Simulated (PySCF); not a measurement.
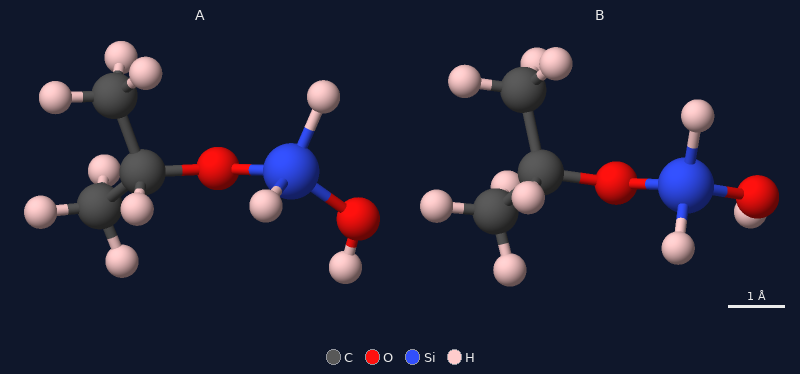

Two geometries of C₃H₁₀O₂Si, drawn at one scale. One is the start of a relaxation, the other its converged end. Style: ball-and-stick. Shown at a tilt.

Method: PBE0-D3(BJ)/def2-SVP geometry optimisation, gas phase in PySCF 2.14.0, density-fitted response routines. 

### Which one is relaxed?

Structure A is the relaxed one. The start comes from GFN2-xTB. Over 11 geometry steps the energy falls by 14.7 kJ/mol. The largest force component goes from 1.2 to 0.017 eV/Å. The largest move after the best rigid fit is that of an H atom, 1.18 Å. Largest moves by element: H 1.18 Å, O 0.40 Å, Si 0.33 Å, C 0.31 Å. Among the contacts that change: O–Si 1.622 → 1.658 Å, H–Si 1.465 → 1.499 Å, C–H 1.087 → 1.100 Å, C–O 1.403 → 1.414 Å. Among the angles between lasting bonds that change: O–Si–O 104.5° → 109.4°, O–Si–H 110.0° → 106.8°, Si–O–H 119.4° → 116.5°. Among other motions, groups turn about O–Si by about 40°, O–Si by about 40°.

Timing: the PBE0-D3(BJ)/def2-SVP geometry optimisation behind this (16 atoms in its input) took 79 s of wall time on one thread (processor not recorded).
